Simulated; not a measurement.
## BN: GW calculation

- system: BN (Fm-3m, 2 atoms in the cell)
- method: G0W0 on PBE, plane waves, PAW, no spin polarisation

The structure was built on a prototype by a generator. The geometry comes from this level: r2SCAN. It belongs to a series of runs on one base structure; here: k mesh.

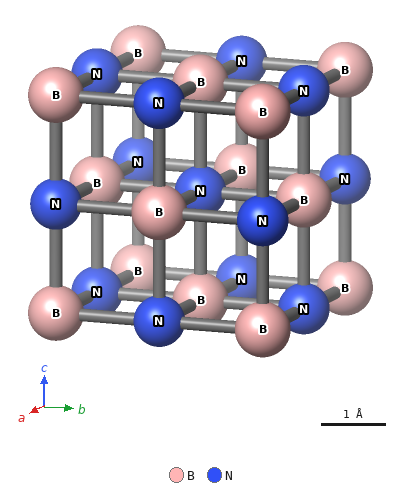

**Figure 1.** The input geometry (ball-and-stick view of the cell 4 times as large as that of the calculation, set on its symmetry axes, seen slightly off an axis). Near neighbours in the crystal (not all of them lie inside the picture): B has 6 N at 1.75 Å; N has 6 B at 1.75 Å.

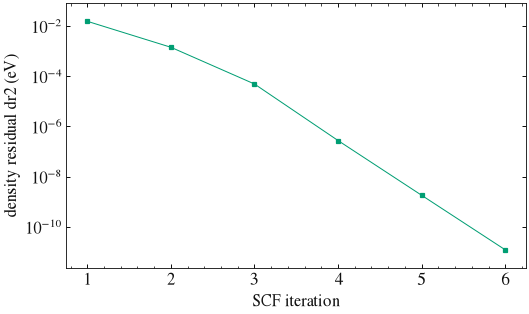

**Figure 2.** Convergence of the self-consistent field: density residual dr2 against the SCF iteration. The residual falls at every step.

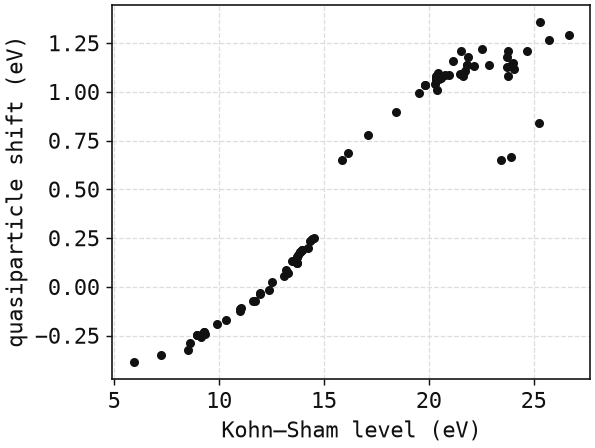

**Figure 3.** Quasiparticle corrections (linearised) against the Kohn–Sham levels, for the bands and k-points computed. On this mesh the gap goes from 1.35 to 1.75 eV.

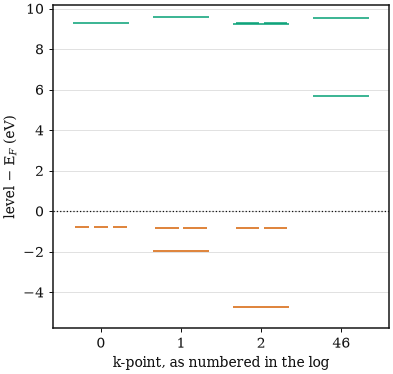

**Figure 4.** Kohn–Sham levels near the Fermi level (dotted) at the few k-points that the log prints; levels within 0.02 eV of each other stand side by side. Among these points the highest filled and lowest empty levels are 6.50 eV apart; the gap on the full mesh, 1.35 eV, has an edge at a point that isn't printed.

The input and output of the run follow.

Input file
```yaml
crystal:
  lattice:
    - [0.0, 1.7458259515, 1.7458259515]
    - [1.7458259515, 0.0, 1.7458259515]
    - [1.7458259515, 1.7458259515, 0.0]
  atoms:
    - { symbol: B, position: [0.0, 0.0, 0.0] }
    - { symbol: "N", position: [0.5, 0.5, 0.5] }
kpoints:
  mp_grid: { grid: [10, 10, 10] }
hamiltonian:
  xc: pbe
scf:
  occupations: { method: fixed }
gw:
  n_empty_bands: 20
  ecut_chi: 80
  qp_bands: [v2, c2]
  qp_kpoints: band_edges
  screening: { model: contour_deformation }
```

Run as:
```bash
dft run input.yaml --threads 2 --pin off --max-ram 3686MiB --backend cpu --events-out ev --progress --plain --runs-dir out
```

Log
```
Engine: dft, aarch64-unknown-linux-gnu
Pseudopotentials: kind: paw
Pseudopotential: B, paw, valence charge 3, recommended cutoff 420 eV (normal), B.paw
Pseudopotential: N, paw, valence charge 5, recommended cutoff 420 eV (normal), N.paw
Functional definition: PBE
  parameter kappa = 0.804
  parameter beta = 0.06672455060314922
  exchange = pbe_x(kappa = kappa, mu = beta*pi^2/3)
  correlation = pbe_c(beta = beta)
Crystal: 2 atoms, lattice volume = 10.642 Å³
Basis set: ecut = 420 eV, 181 PW (Γ)
Bands: 8, of which v1, the nominal top of the filled ones, is band 4 counted from 1 (3 counted from 0)
Symmetry: 48 space group operations
Space group: Fm-3m (ITA 225), of the structure as read, at distance tolerance 2.2e-5 Å
k-points: 47 of 1000
Non-local potential: B, projectors of the file, l = 0: 2, l = 1: 2, l = 2: 1
Non-local potential: N, projectors of the file, l = 0: 2, l = 1: 2, l = 2: 1
PAW form: soft (Blöchl's): semilocal exchange-correlation on the pseudo side does not see the compensation charge
PAW one-centre angular grid: B, 110 points (default); XC on 64 Gauss nodes
PAW one-centre angular grid: N, 110 points (default); XC on 64 Gauss nodes
Initial density: superposition of atomic densities (neutral atoms: chi_scale 0, normalization atom), corrected by the library's trained network
Initial wavefunctions: pseudopotential atomic-orbital guess
Functional: x = pbe(κ = 0.804, μ = 0.2195149727645171), c = pbe(β = 0.06672455060314922)
SCF iter   1: F=—  HF=-538.772581 eV  |F-HF|=—  |Δ(HF+E_count)|=         —  Δρ=1.34e-2  dr2=1.54e-2  ethr=1.77e-3  ⟨swp⟩=3.8  Hψ=2158  notcnv=0  defer=87
preconditioner: auto → none  [insulator: Δε(μ)=1.464 eV  Ē_g=18.627 eV  n_scr=0 (ndim 8)  ℏωp=32.2 eV  f_vac=0.000  ε∞_Penn≈4.0]
SCF iter   2: F=—  HF=-538.769458 eV  |F-HF|=—  |Δ(HF+E_count)|=   3.12e-3  Δρ=4.44e-3  dr2=1.42e-3  ethr=1.93e-4  ⟨swp⟩=2.4  Hψ=894  notcnv=0  defer=89
SCF iter   3: F=—  HF=-538.769148 eV  |F-HF|=—  |Δ(HF+E_count)|=   3.10e-4  Δρ=1.22e-3  dr2=4.88e-5  ethr=1.78e-5  ⟨swp⟩=2.7  Hψ=612  notcnv=0  defer=90
SCF iter   4: F=—  HF=-538.769295 eV  |F-HF|=—  |Δ(HF+E_count)|=   1.46e-4  Δρ=7.23e-5  dr2=2.72e-7  ethr=6.10e-7  ⟨swp⟩=2.0  Hψ=611  notcnv=0  defer=52
iter 5 did not close the SCF: its close was put off for the readings that it lacked (scf_convergence_deferred on its scf_iter line)
SCF iter   5: F=-538.769295 eV  HF=-538.769295 eV  |F-HF|=5.80e-9  |Δ(HF+E_count)|=   2.53e-7  Δρ=9.02e-6  dr2=1.79e-9  ethr=3.40e-9  ⟨swp⟩=2.6  Hψ=576  notcnv=0  defer=54
SCF iter   6: F=-538.769295 eV  HF=-538.769295 eV  |F-HF|=2.16e-12  |Δ(HF+E_count)|=   6.25e-9  Δρ=4.62e-7  dr2=1.20e-11  ethr=2.23e-11  ⟨swp⟩=3.0  Hψ=1789  notcnv=0
SCF 1 converged in 6 iterations: F = -538.769295 eV  dr2 = 1.20e-11
  greatest PAW one-centre occupation: 0.788 electrons in one spin orbital (limit 2), on the N atom at site 1 (counted from 0), in its partial waves of l = 0
NSCF: frozen V_eff on 47 k-points
G₀W₀ screening: q 1/47
G₀W₀ screening: q 2/47 (q-point 33)
G₀W₀ screening: q 3/47 (q-point 34)
G₀W₀ screening: q 4/47 (q-point 37)
G₀W₀ screening: q 5/47 (q-point 38)
G₀W₀ screening: q 6/47 (q-point 39)
G₀W₀ screening: q 7/47 (q-point 42)
G₀W₀ screening: q 8/47
G₀W₀ screening: q 9/47
G₀W₀ screening: q 10/47
G₀W₀ screening: q 11/47
G₀W₀ screening: q 12/47
G₀W₀ screening: q 13/47
G₀W₀ screening: q 14/47
G₀W₀ screening: q 15/47 (q-point 17)
G₀W₀ screening: q 16/47 (q-point 18)
G₀W₀ screening: q 17/47 (q-point 19)
G₀W₀ screening: q 18/47 (q-point 20)
G₀W₀ screening: q 19/47 (q-point 21)
G₀W₀ screening: q 20/47 (q-point 24)
G₀W₀ screening: q 21/47 (q-point 25)
G₀W₀ screening: q 22/47 (q-point 26)
G₀W₀ screening: q 23/47 (q-point 29)
G₀W₀ screening: q 24/47 (q-point 32)
G₀W₀ screening: q 25/47 (q-point 35)
G₀W₀ screening: q 26/47 (q-point 36)
G₀W₀ screening: q 27/47 (q-point 40)
G₀W₀ screening: q 28/47 (q-point 41)
G₀W₀ screening: q 29/47 (q-point 43)
G₀W₀ screening: q 30/47 (q-point 45)
G₀W₀ screening: q 31/47 (q-point 46)
G₀W₀ screening: q 32/47 (q-point 15)
G₀W₀ screening: q 33/47 (q-point 22)
G₀W₀ screening: q 34/47 (q-point 27)
G₀W₀ screening: q 35/47 (q-point 30)
G₀W₀ screening: q 36/47 (q-point 44)
G₀W₀ screening: q 37/47 (q-point 47)
G₀W₀ screening: q 38/47 (q-point 2)
G₀W₀ screening: q 39/47 (q-point 3)
G₀W₀ screening: q 40/47 (q-point 4)
G₀W₀ screening: q 41/47 (q-point 5)
G₀W₀ screening: q 42/47 (q-point 7)
G₀W₀ screening: q 43/47 (q-point 16)
G₀W₀ screening: q 44/47 (q-point 23)
G₀W₀ screening: q 45/47 (q-point 28)
G₀W₀ screening: q 46/47 (q-point 6)
G₀W₀ screening: q 47/47 (q-point 31)
G₀W₀ self-energy: k 1/21
G₀W₀ self-energy: k 2/21
G₀W₀ self-energy: k 3/21
G₀W₀ self-energy: k 4/21
G₀W₀ self-energy: k 5/21
G₀W₀ self-energy: k 6/21
G₀W₀ self-energy: k 7/21
G₀W₀ self-energy: k 8/21
G₀W₀ self-energy: k 9/21
G₀W₀ self-energy: k 10/21
G₀W₀ self-energy: k 11/21
G₀W₀ self-energy: k 12/21
G₀W₀ self-energy: k 13/21
G₀W₀ self-energy: k 14/21
G₀W₀ self-energy: k 15/21
G₀W₀ self-energy: k 16/21
G₀W₀ self-energy: k 17/21
G₀W₀ self-energy: k 18/21
G₀W₀ self-energy: k 19/21
G₀W₀ self-energy: k 20/21
G₀W₀ self-energy: k 21/21
NSCF: frozen V_eff on 1 k-points
NSCF: frozen V_eff on 1 k-points
SCF converged after 6 iterations
Free energy (F): -538.769295 eV
Harris-Foulkes:  -538.769295 eV  (|F-HF|=2.16e-12)
Internal energy: -538.769295 eV  (E = F + TS)
E sigma→0 (E₀):  -538.769295 eV
Fermi energy:    14.501780 eV
--- Per-component energies (eV) ---
  E_band       = 46.982651
  E_kinetic    = 183.526532
  E_local      = -126.193297  (includes V_loc(G=0)·N_el)
  E_nonlocal   = 55.896232
  E_hartree    = 35.744430
  E_xc         = -93.072716
  E_vxc        = -115.924969  (∫ρ·V_xc dr)
  E_paw        = -205.822211  (= ΣΔE_a)
  E_vpaw       = -21.810833  (= ΣTr[D̂ρ^β])
  E_aug_tail   = 0.000094  (compensation charges beyond the density's cutoff)
  E_ewald      = -388.848359
  E_smearing   = -0.000000  (= −TS)
  E_closure    = 0.000000  (closes the sum)
  Σ components = -538.769295   (vs F -538.769295, Δ=0.00e0)
--- Band table (eV; the first three rows and the last of 47) ---
  k-point 0: bands = ["-7.9175", "13.7117", "13.7117", "13.7117", "23.7980", "26.6628", "26.6628", "26.6628"]
  k-point 1: bands = ["-7.6361", "12.5262", "13.6908", "13.6908", "24.0736", "25.7394", "25.7394", "26.5099"]
  k-point 2: bands = ["-6.8025", "9.7619", "13.6724", "13.6724", "23.7172", "23.7765", "23.7765", "26.9139"]
  k-point 46: bands = ["0.2607", "4.2611", "6.0397", "7.7297", "20.2071", "24.0364", "28.0713", "29.6662"]
--- G₀W₀: contour deformation, 6 samples at zero and on the imaginary axis and 3 off it, 1000 q-points, 20 empty bands' worth ---
  eigenvalues of the whole cell's RPA ε∞ on this k-mesh (on a slab, of 1 + 4πα/V) = 8.4864, 8.4864, 8.4864; static W/v taken at q = 0 is 0.117836
  bands read: the sum over 24 bands ends inside a degenerate multiplet in 6 slots, whose members it reads at an even weight; the widest, k=1: bands 24 to 25 (counted from 1) at 1/2 each
  gw.qp_kpoints: band_edges: 21 of 47 stored k-points solved, in 1 pass; an edge of the gap read off the rows below is read off those points alone
    valence top: of the k-points left out ik 31 came nearest to being solved in a further pass, in band 4 (counted from 1, as in the quasiparticle table): it holds the edge there only if its correction is more favourable than any solved in that band by at least 0.794 eV; those differ by 0.572 eV
    conduction bottom: of the k-points left out ik 28 came nearest to being solved in a further pass, in band 5 (counted from 1, as in the quasiparticle table): it holds the edge there only if its correction is more favourable than any solved in that band by at least 0.654 eV; those differ by 0.547 eV
    ik  band        ε_KS         Σx   Σc(E_QP)       V_xc       Z   E_QP_lin       E_QP  E_QP is
     0     3     13.7117   -21.9566     3.4275   -18.6536  0.8020    13.8361    13.8362  root
     0     4     13.7117   -21.9566     3.4275   -18.6536  0.8020    13.8361    13.8362  root
     0     5     23.7980   -12.9815    -6.2521   -20.3095  0.7844    24.8807    24.8738  root
     0     6     26.6628    -7.0390    -7.8361   -16.1541  0.7591    27.9524    27.9418  root
     1     3     13.6908   -21.8999     3.3866   -18.6396  0.8024    13.8170    13.8171  root
     1     4     13.6908   -21.8999     3.3866   -18.6396  0.8024    13.8170    13.8171  root
     1     5     24.0736   -12.1890    -6.3644   -19.6632  0.7816    25.1905    25.1835  root
     1     6     25.7394    -7.2791    -7.3684   -15.9017  0.7675    27.0042    26.9935  root
     2     3     13.6724   -21.7828     3.2754   -18.6420  0.8037    13.8069    13.8070  root
     2     4     13.6724   -21.7828     3.2754   -18.6420  0.8037    13.8069    13.8070  root
     2     5     23.7172   -10.3298    -6.2419   -17.6881  0.7885    24.8438    24.8337  root
     2     6     23.7765    -7.7191    -6.5249   -15.4419  0.7815    24.9859    24.9744  root
     3     3     13.7334   -21.7345     3.1399   -18.7474  0.8058    13.8861    13.8862  root
     3     4     13.7334   -21.7345     3.1399   -18.7474  0.8058    13.8861    13.8862  root
     3     5     21.8001    -8.0433    -5.7913   -14.9637  0.7988    22.9394    22.9292  root
     3     6     21.8001    -8.0433    -5.7913   -14.9637  0.7988    22.9394    22.9292  root
     4     3     13.8728   -21.8661     3.0628   -18.9794  0.8077    14.0487    14.0489  root
     4     4     13.8728   -21.8661     3.0628   -18.9794  0.8077    14.0487    14.0489  root
     4     5     20.3585    -8.0940    -5.3526   -14.5042  0.8095    21.4241    21.4161  root
     4     6     20.3585    -8.0940    -5.3526   -14.5042  0.8095    21.4241    21.4161  root
     5     3     13.9561   -22.0031     3.0571   -19.1335  0.8085    14.1434    14.1436  root
     5     4     13.9561   -22.0031     3.0571   -19.1335  0.8085    14.1434    14.1436  root
     5     5     19.8184    -8.0217    -5.2277   -14.2757  0.8130    20.8522    20.8448  root
     5     6     19.8184    -8.0217    -5.2277   -14.2757  0.8130    20.8522    20.8448  root
     6     3     13.0881   -21.7811     3.5353   -18.3026  0.7998    13.1448    13.1448  root
     6     4     13.2768   -22.3475     3.4873   -18.9326  0.8000    13.3492    13.3493  root
     6     5     23.9726    -8.4014    -6.7181   -16.2541  0.7776    25.1152    25.1072  root
     6     6     24.6602   -11.6855    -6.5252   -19.4111  0.7776    25.8675    25.8607  root
     9     3     12.5322   -21.3126     3.3212   -18.0182  0.8014    12.5589    12.5589  root
     9     4     13.1976   -21.8655     3.1882   -18.7659  0.8053    13.2861    13.2862  root
     9     5     19.5432    -8.3755    -5.1953   -14.5558  0.8116    20.5352    20.5282  root
     9     6     22.5157    -8.5403    -5.8774   -15.6235  0.7945    23.7341    23.7216  root
    11     3     11.9357   -21.4231     3.4331   -17.9521  0.7987    11.8977    11.8977  root
    11     4     13.7503   -21.6912     3.0161   -18.8397  0.8083    13.9148    13.9150  root
    11     5     20.3176    -8.9066    -5.2664   -15.2059  0.8096    21.3582    21.3505  root
    11     6     20.3191    -8.2659    -5.3505   -14.6905  0.8079    21.4019    21.3933  root
    12     3     11.6395   -21.4544     3.6134   -17.7693  0.7949    11.5677    11.5678  root
    12     4     14.3515   -22.1033     3.0114   -19.3263  0.8090    14.5856    14.5859  root
    12     5     20.4644    -7.7464    -5.5510   -14.3521  0.8061    21.5278    21.5191  root
    12     6     21.4885    -8.8060    -5.6466   -15.5351  0.8031    22.5804    22.5709  root
    13     3     11.7320   -21.5351     3.7220   -17.7411  0.7937    11.6599    11.6600  root
    13     4     14.5018   -22.1258     3.0518   -19.3221  0.8077    14.7496    14.7500  root
    13     5     21.7082    -7.5333    -5.9670   -14.5955  0.7962    22.8136    22.8034  root
    13     6     22.8774    -8.6683    -6.1491   -15.9441  0.7930    24.0157    24.0041  root
    14     3     12.3942   -21.5759     3.6546   -17.9057  0.7968    12.3786    12.3786  root
    14     4     14.2224   -22.0000     3.1930   -19.0079  0.8052    14.4230    14.4233  root
    14     5     23.7138    -7.4062    -6.6296   -15.2056  0.7800    24.8940    24.8836  root
    14     6     24.0166    -9.7869    -6.5167   -17.4412  0.7815    25.1639    25.1542  root
    17     3     10.9905   -21.6847     3.7479   -17.8139  0.7908    10.8674    10.8676  root
    17     4     11.0417   -21.2852     3.7669   -17.4095  0.7910    10.9328    10.9330  root
    17     5     18.4181    -9.6043    -4.8331   -15.3269  0.8137    19.3127    19.3076  root
    17     6     25.2917    -8.4206    -6.8396   -16.6057  0.7739    26.6514    26.6372  root
    20     3      8.5982   -21.6806     4.5290   -16.8647  0.7741     8.3105     8.3112  root
    20     4     13.4616   -21.3611     2.9983   -18.4955  0.8078    13.5942    13.5943  root
    20     5     20.4124    -9.3342    -5.3158   -15.6492  0.8081    21.4192    21.4116  root
    20     6     21.1341    -8.5088    -5.6212   -15.2773  0.7983    22.2921    22.2814  root
    21     3      9.1563   -21.1756     4.3618   -16.5586  0.7782     8.9006     8.9011  root
    21     4     14.4513   -22.0444     2.9655   -19.3267  0.8095    14.6987    14.6991  root
    21     5     20.7499    -7.7433    -5.6917   -14.5118  0.8014    21.8361    21.8267  root
    21     6     21.6459    -8.9026    -5.7250   -15.6971  0.8009    22.7244    22.7155  root
    23     3      9.3047   -21.3229     4.2120   -16.8698  0.7818     9.0630     9.0635  root
    23     4      9.9117   -21.3932     4.1160   -17.0868  0.7839     9.7211     9.7214  root
    23     5     17.0906   -10.7670    -4.4271   -15.9696  0.8159    17.8694    17.8662  root
    23     6     25.2668    -6.8286    -5.3826   -13.0469  0.8324    26.1067    26.1025  root
    27     3      9.2927   -21.4494     4.2829   -16.9371  0.7827     9.0630     9.0634  root
    27     4      9.2927   -21.4494     4.2829   -16.9371  0.7827     9.0630     9.0634  root
    27     5     16.1568   -11.4606    -4.1721   -16.3143  0.8174    16.8405    16.8384  root
    27     6     23.9201    -6.3072    -5.1401   -12.1109  0.8419    24.5856    24.5838  root
    30     3      8.9481   -21.4605     4.3561   -16.8557  0.7814     8.6989     8.6993  root
    30     4      8.9481   -21.4605     4.3561   -16.8557  0.7814     8.6989     8.6993  root
    30     5     15.8469   -11.9202    -4.0637   -16.6342  0.8174    16.4990    16.4972  root
    30     6     23.4418    -6.3648    -5.0888   -12.1019  0.8418    24.0919    24.0901  root
    34     3     10.3090   -21.6597     3.9484   -17.5415  0.7849    10.1391    10.1394  root
    34     4     11.9339   -20.8103     3.2261   -17.5540  0.8006    11.9037    11.9037  root
    34     5     20.4563   -10.3057    -5.0143   -16.4088  0.8040    21.5537    21.5451  root
    34     6     20.9770    -8.4337    -5.6418   -15.1510  0.8039    22.0614    22.0525  root
    38     3      7.2449   -21.9041     4.9450   -16.6118  0.7660     6.8968     6.8976  root
    38     4     11.0126   -20.8157     3.4712   -17.2286  0.7939    10.8966    10.8967  root
    38     5     20.5920   -10.4389    -5.1600   -16.6624  0.8026    21.6640    21.6555  root
    38     6     21.8557    -8.8959    -5.8901   -15.9519  0.7923    23.0329    23.0215  root
    45     3      5.9522   -21.8267     5.3111   -16.1312  0.7618     5.5673     5.5679  root
    45     4      8.5130   -21.1437     4.2421   -16.5778  0.7791     8.1885     8.1893  root
    45     5     21.5351   -11.7357    -5.3280   -18.2606  0.7883    22.7440    22.7319  root
    45     6     22.1701    -8.2245    -6.2441   -15.5876  0.7890    23.3000    23.2891  root
```

Results in brief

| quantity | value |
| --- | --- |
| outcome | converged |
| space group (tolerance 0.01 Å) | Fm-3m (225) |
| electrons treated | 8 |
| free energy | −538.7693 eV |
| Fermi energy | 14.502 eV |
| gap on the k-point mesh | 1.35 eV |
| quasiparticle gap on the mesh | 1.75 eV |
| hardware | 2 threads of Arm Neoverse V1, 24 GiB of memory available, shared host |
| wall time | 23 s (CPU time 43 s) |
| peak memory | 0.27 GiB |

Remarks

The GW levels are not extrapolated in basis or mesh.
